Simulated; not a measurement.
# ZrSiGeSe2 (slab): what the fields show

```
Zr Se Si Ge
1.0
     3.83764    0.00000    0.00000
    -1.91882    3.32350    0.00000
     0.00000    0.00000   21.27562
Zr Se Si Ge
1 2 1 1
Direct
  0.00000 0.00000 0.28443
  0.33333 0.66667 0.35788
  0.66667 0.33333 0.21151
  0.33333 0.66667 0.53401
  0.66667 0.33333 0.50333
```

A point of a scan over the structure, not its minimum; PAW files of the earlier set (soft_1).

All numbers below come from DFT PBE+D3(BJ), scalar-relativistic, plane waves, PAW.

In a PAW calculation such maps are meaningful between the atoms, not at the nuclei.

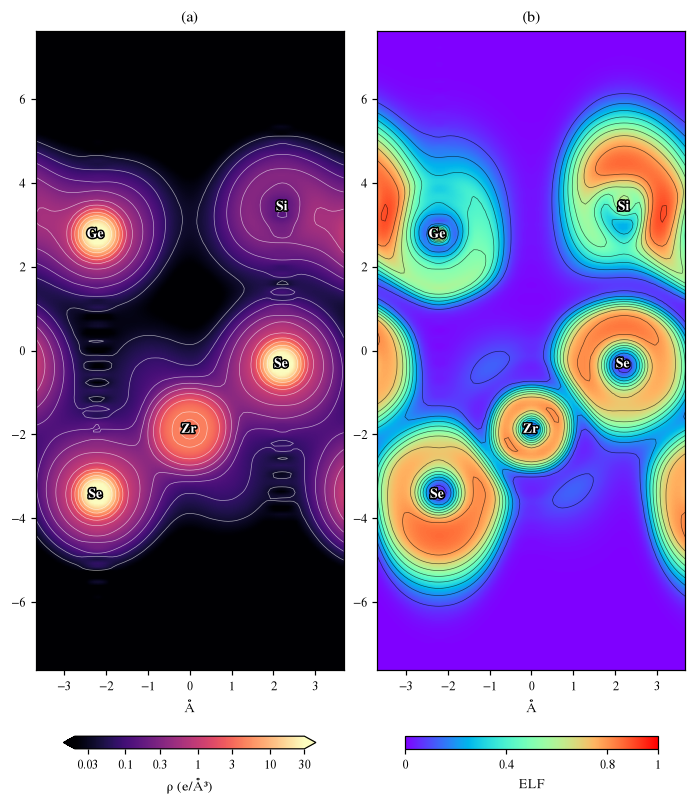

Figure 1. (a) valence electron density; (b) electron localisation function on the (110) plane of the calculation cell, a cut from vacuum to vacuum.

> Describe what can be read from this map.

The plane passes through Zr, Se, Si and Ge nuclei.
Zr–Se (2.70 Å): ρ is about 0.38 e/Å³ halfway; the ELF is about 0.45 at the midpoint.
The density dies away to nearly zero in the vacuum.
The features right at Zr and Ge lie inside the PAW spheres, where the map follows smoothed inner orbitals and isn't to be read closely.

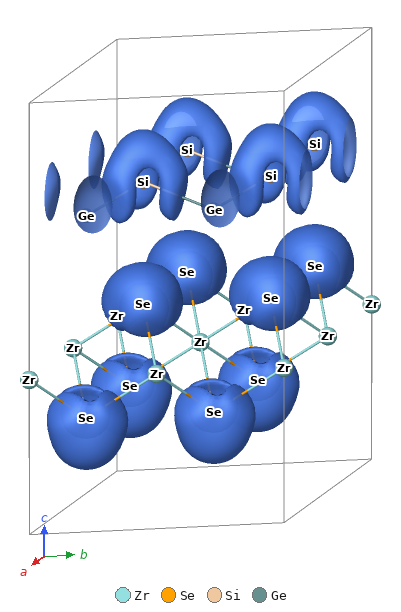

Figure 2. Isosurface of the ELF at 0.75 (blue), seen slightly off an axis. Only the valence region is drawn (cores and ρ < 0.01 e/Å³ removed). Sticks mark near contacts.

> What do the ELF domains correspond to?

At this value the surface marks out one region on Si in which the atom's valence shell and bonds are merged and two regions wrapped around Se (the valence shell of each), counted in one cell of 5 atoms. Counts are for one cell; the picture repeats the cell along the surface.


Si–Ge (2.31 Å): the ELF peaks at about 0.90 between the atoms, as expected for a covalent bond.

Timing: a run of the PBE+D3(BJ) relaxation behind this (5 atoms in its input) needed 69 s of wall time on one thread of Arm Neoverse V2, with a peak memory of 0.51 GiB. Command: `dft run input.yaml --threads 1 --pin off --max-ram 3072MiB --backend cpu --events-out ev --progress --plain --runs-dir out`. The host was shared with other jobs. The program was a development build.
